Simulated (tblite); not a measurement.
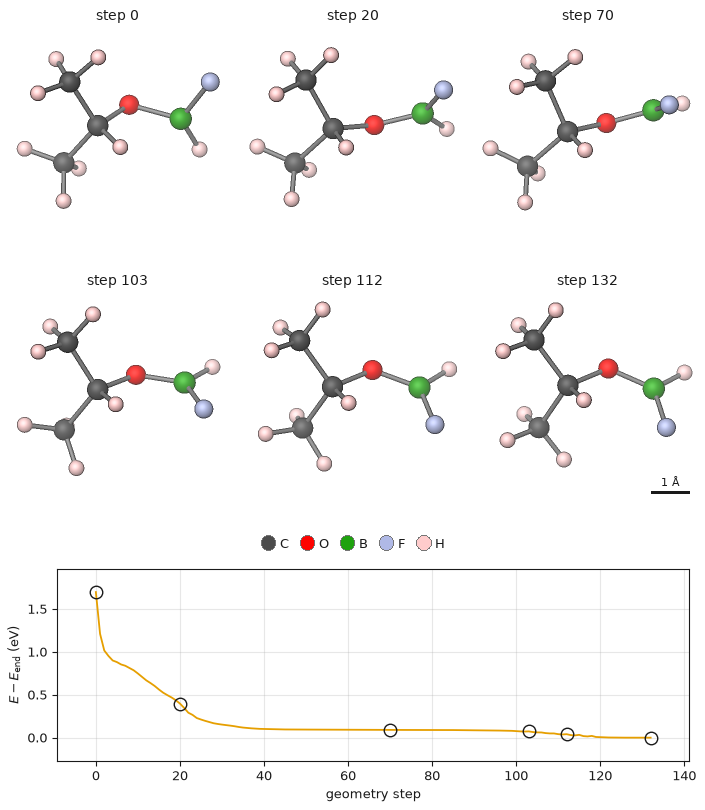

Frames of a relaxation of C3H8BFO, marked on the history of the run. The picture is a ball-and-stick view, seen at a tilt.

The calculation used GFN2-xTB geometry optimisation, gas phase (tblite 0.8.0). 

What happens along the run?

The energy falls by 1.697 eV in 132 geometry steps. The atom that moves furthest after the best rigid fit is the F atom (2.16 Å). Largest moves by element: F 2.16 Å, H 1.18 Å, O 0.34 Å, C 0.31 Å, B 0.20 Å. Some distances before and after: B–O 1.450 → 1.315 Å, B–F 1.442 → 1.339 Å, C–H 1.123 → 1.087 Å, B–H 1.201 → 1.169 Å. Bond angles that change, for instance: C–O–B 107.0° → 124.9°, O–B–H 114.8° → 120.2°, C–C–H 105.0° → 109.8°. Among other motions, groups turn about B–O by about 85°, C–C by about 70°, C–O by about 30°. The run took 0.94 s on 1 thread of Arm Neoverse N1 (shared host). From step 0 to 20: an H atom moves most (0.71 Å), energy −1.300 eV. From step 20 to 70: an H atom moves most (0.65 Å), energy −0.307 eV. From step 70 to 103: the F atom moves most (1.07 Å), energy −0.017 eV. From step 103 to 112: the F atom moves most (0.45 Å), energy −0.033 eV. From step 112 to 132: an H atom moves most (0.28 Å), energy −0.041 eV.
